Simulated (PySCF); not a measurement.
**NMR shielding calculation, with input and output: C7H9NO**

System: C7H9NO.
Method: GIAO WP04/3-21G NMR shielding, non-relativistic, gas phase (PySCF 2.14.0).

The geometry comes from this level: GFN2-xTB. Figures and captions count atoms from 1; the log counts them from 0 in places.

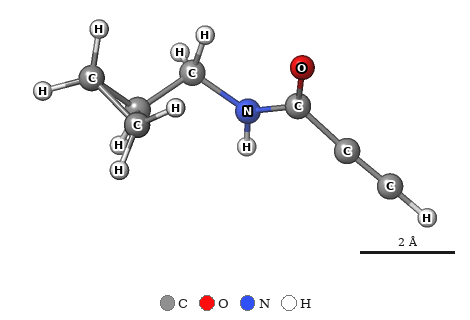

**Figure 1.** The structure as given in the input (ball-and-stick view, seen at a tilt).

### Input file
```
{"job": {"kind": "nmr", "xc": "WP04", "basis": "3-21G", "pop": false}, "charge": 0, "multiplicity": 1}
C      3.931433    -1.153059     1.245006
C      2.888060    -0.598773     1.038034
C      1.629557     0.105469     0.893095
O      1.105349     0.710640     1.803811
N      1.130846     0.031049    -0.364768
C     -0.144777     0.614632    -0.720458
C     -1.211881    -0.438569    -0.918332
C     -2.630329    -0.128886    -0.543751
C     -1.827220    -1.076714     0.291562
H      4.845998    -1.644175     1.406359
H      1.594261    -0.551039    -1.044765
H     -0.021785     1.212461    -1.630745
H     -0.420276     1.273462     0.106433
H     -1.052918    -1.068334    -1.786735
H     -3.421546    -0.526956    -1.160641
H     -2.845464     0.848659    -0.140403
H     -2.068267    -2.128198     0.254871
H     -1.489800    -0.740111     1.259773
```

The first line tells a small driver script what to run in PySCF; the rest is the geometry in Å.

Run as:
```bash
OMP_NUM_THREADS=1 python <driver script> task.json out
```

### What the program printed
```
coarse grid: 15336 points
cycle   1  E = -408.9383244468  dE =  1.348e+00  |g| = 1.121e+00  |ddm| = 4.716e+00
cycle   2  E = -407.4182597801  dE =  1.520e+00  |g| = 2.737e+00  |ddm| = 4.921e+00
cycle   3  E = -409.1252232457  dE = -1.707e+00  |g| = 5.256e-01  |ddm| = 4.212e+00
cycle   4  E = -409.1855725036  dE = -6.035e-02  |g| = 2.144e-01  |ddm| = 7.366e-01
cycle   5  E = -409.1929237193  dE = -7.351e-03  |g| = 1.092e-01  |ddm| = 2.856e-01
cycle   6  E = -409.1952633195  dE = -2.340e-03  |g| = 4.602e-02  |ddm| = 1.254e-01
cycle   7  E = -409.1957818926  dE = -5.186e-04  |g| = 1.279e-02  |ddm| = 4.088e-02
cycle   8  E = -409.1958181516  dE = -3.626e-05  |g| = 3.388e-03  |ddm| = 1.459e-02
cycle   9  E = -409.1958209267  dE = -2.775e-06  |g| = 4.948e-04  |ddm| = 4.320e-03
final grid: 149008 points
cycle  10  E = -409.2365201352  dE = -3.584e-05  |g| = 7.413e-03  |ddm| = 4.216e-02
cycle  11  E = -409.2364891137  dE =  3.102e-05  |g| = 1.415e-02  |ddm| = 2.265e-02
cycle  12  E = -409.2365305007  dE = -4.139e-05  |g| = 3.876e-03  |ddm| = 1.812e-02
cycle  13  E = -409.2365335584  dE = -3.058e-06  |g| = 3.307e-04  |ddm| = 4.346e-03
cycle  14  E = -409.2365335834  dE = -2.499e-08  |g| = 1.525e-04  |ddm| = 5.732e-04
cycle  15  E = -409.2365335871  dE = -3.704e-09  |g| = 8.328e-05  |ddm| = 2.037e-04
cycle  16  E = -409.2365335887  dE = -1.598e-09  |g| = 2.737e-05  |ddm| = 8.277e-05
cycle  17  E = -409.2365335889  dE = -1.750e-10  |g| = 4.393e-06  |ddm| = 2.741e-05
```

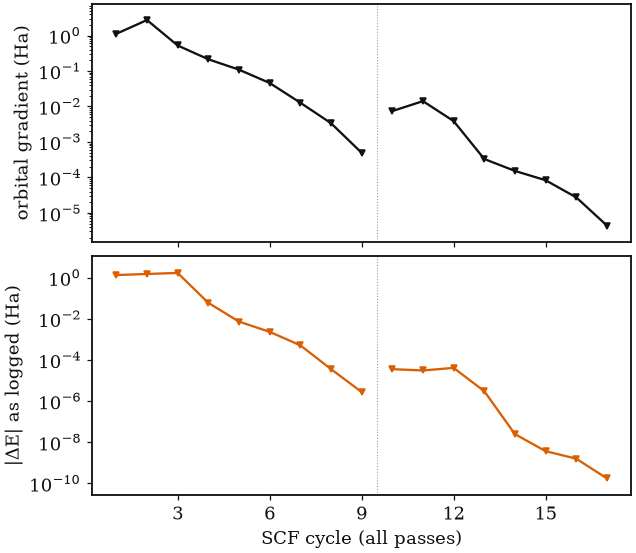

**Figure 2.** Convergence of the self-consistent field: orbital gradient and size of the energy change against the SCF cycle. The dotted line marks the change from a coarse to the final integration grid. The first 9 cycles use a coarse grid, the final grid takes over at cycle 10, and the field converges after 17 cycles in all.

```
converged SCF energy = -409.2365335889

GIAO shielding tensors (ppm)
atom      isotropic    diamagn.    paramagn.     s11        s22        s33       span
  0 C      136.525     269.506    -132.981     81.781     85.218    242.574    160.793
  1 C      133.697     263.904    -130.207     49.171     60.228    291.691    242.520
  2 C       69.105     231.643    -162.538    -12.897    103.607    116.604    129.501
  3 O      -25.969     400.267    -426.236   -301.251   -141.916    365.260    666.510
  4 N      150.215     325.896    -175.681     58.284    177.810    214.552    156.268
  5 C      157.934     240.578     -82.644    127.035    164.153    182.614     55.578
  6 C      182.483     239.031     -56.548    153.957    175.325    218.168     64.210
  7 C      190.409     258.407     -67.998    167.419    189.629    214.181     46.762
  8 C      191.752     248.623     -56.871    165.494    191.185    218.578     53.084
  9 H       31.140      29.418       1.722     27.040     27.248     39.131     12.091
 10 H       28.945      33.606      -4.661     23.511     30.973     32.351      8.840
 11 H       30.306      30.544      -0.238     23.706     30.429     36.784     13.078
 12 H       29.694      29.361       0.334     24.521     30.976     33.586      9.065
 13 H       32.603      31.973       0.630     26.462     30.942     40.405     13.943
 14 H       32.679      33.893      -1.214     27.346     28.601     42.091     14.745
 15 H       32.809      31.276       1.533     27.143     30.777     40.507     13.364
 16 H       32.746      32.404       0.342     27.770     28.538     41.931     14.160
 17 H       32.524      29.140       3.384     27.055     30.764     39.754     12.698
```

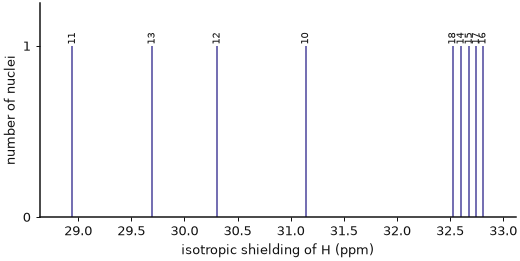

**Figure 3.** Isotropic shieldings of the hydrogen nuclei in this fixed geometry, labelled by atom number; shielding grows to the right, so chemical shift grows to the left. The least shielded is H11 (28.9 ppm), the most shielded H16 (32.8 ppm).

### Results in brief

```json
{"quantity": "outcome", "value": "converged"}
{"quantity": "total energy", "value": "−409.236534 hartree"}
{"quantity": "HOMO", "value": "−8.27 eV"}
{"quantity": "LUMO", "value": "−2.60 eV"}
{"quantity": "dipole moment", "value": "3.72 D"}
{"quantity": "isotropic shielding, C", "value": "69.1 to 191.8 ppm"}
{"quantity": "isotropic shielding, O", "value": "−26.0 ppm"}
{"quantity": "isotropic shielding, N", "value": "150.2 ppm"}
{"quantity": "isotropic shielding, H", "value": "28.9 to 32.8 ppm"}
{"quantity": "hardware", "value": "1 CPU thread, shared host"}
{"quantity": "wall time", "value": "10 s"}
{"quantity": "peak memory", "value": "0.56 GiB"}
```

### Notes

Settings chosen away from the usual ones: WP04/3-21G.

Hardware used: one thread of Arm Neoverse V1. The machine was shared with other jobs.
